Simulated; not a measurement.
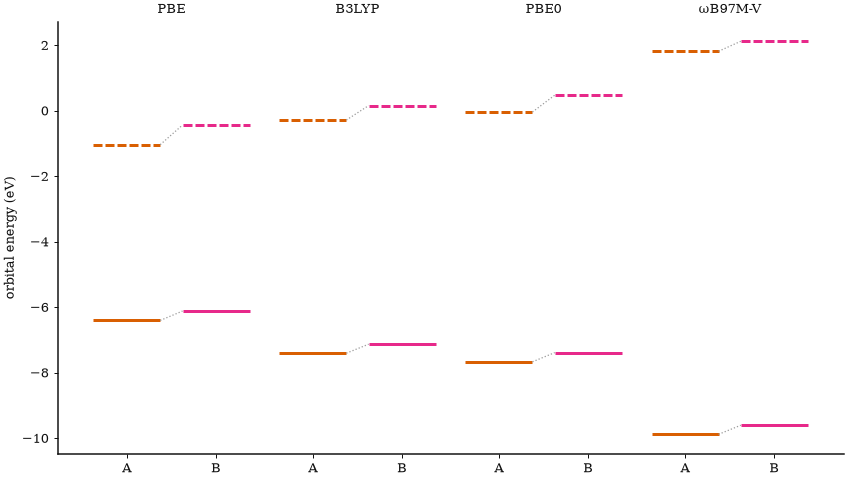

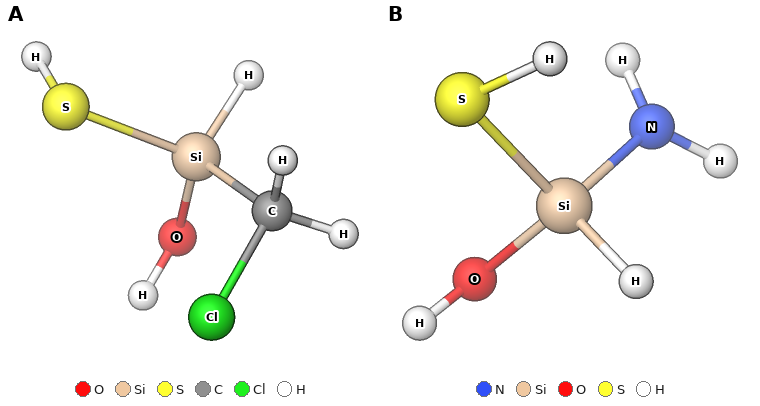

One change: A, CH₅ClOSSi (SMILES O[Si@@H](S)CCl), becomes B, SiNH₅SO (SMILES N[Si@H](O)S). CH₂Cl (bound through C) on Si is replaced by NH₂. HOMO (solid) and LUMO (dashed) computed in def2-TZVPP at PBE0-D4/def2-TZVP geometries, both minima by their frequencies, gas phase. Empty levels above zero depend strongly on the basis.

What does the change do to HOMO and LUMO?

PBE: the HOMO rises by 0.29 eV, the LUMO rises by 0.60 eV, and the separation goes from 5.37 to 5.68 eV. B3LYP: the HOMO rises by 0.28 eV, the LUMO rises by 0.44 eV, and the separation goes from 7.12 to 7.29 eV. PBE0: the HOMO rises by 0.28 eV, the LUMO rises by 0.52 eV, and the separation goes from 7.63 to 7.86 eV. ωB97M-V: the HOMO rises by 0.28 eV, the LUMO rises by 0.31 eV, and the separation goes from 11.70 to 11.73 eV.

Do the functionals agree on the effect?

They agree on the direction for both levels; the HOMO shift lies between 0.28 and 0.29 eV and the LUMO shift between 0.31 and 0.60 eV, while the separations themselves differ by up to 6.3 eV between functionals.

Note: one conformer of each flexible molecule.
